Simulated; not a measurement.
# States layer by layer in CN/Hf(0001)

The density of states of CN/Hf(0001), projected onto the atoms of each layer (PBE, 6 × 6 k-points in the plane). Symbols along the top name the layers, the dashed line is the Fermi level. The brightest or darkest 1 % of values share one colour.

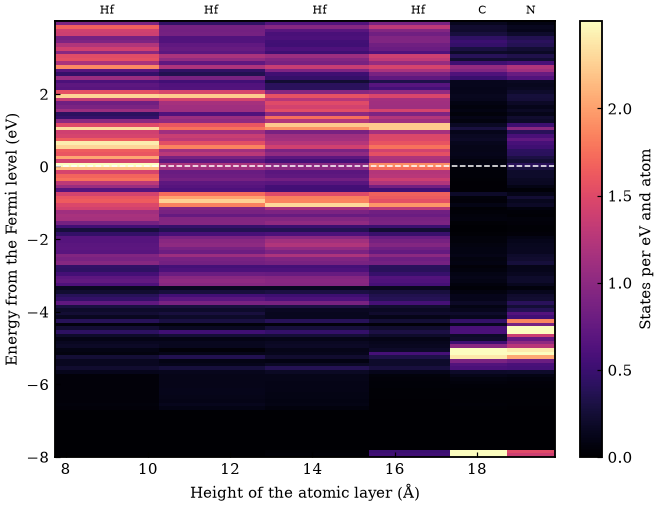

The filled N states in this window gather around −4.8 eV: 74 % of them lie within 0.75 eV of it. Within 1 eV of the Fermi level the Hf layer at 9.0 Å has the most states, 1.66 per eV and atom, and the C layer at 18.1 Å (one atom a cell, where full layers have four) the fewest, 0.08. There is one CN to 35.5 Å² of surface. CN sits on the upper face alone, in fcc hollows; whether it would rather sit elsewhere isn't told here. The lower face is bare. Spin–orbit coupling is left out.

Unless a measurement is named, the values are calculated.

Cost of the run (relaxation of atoms and DOS, PBE, Hf16CN, 18 atoms, k-mesh 6×6×1, cutoff 420 eV): 8.6 min of wall time on 4 threads of Arm Neoverse V2, shared host.
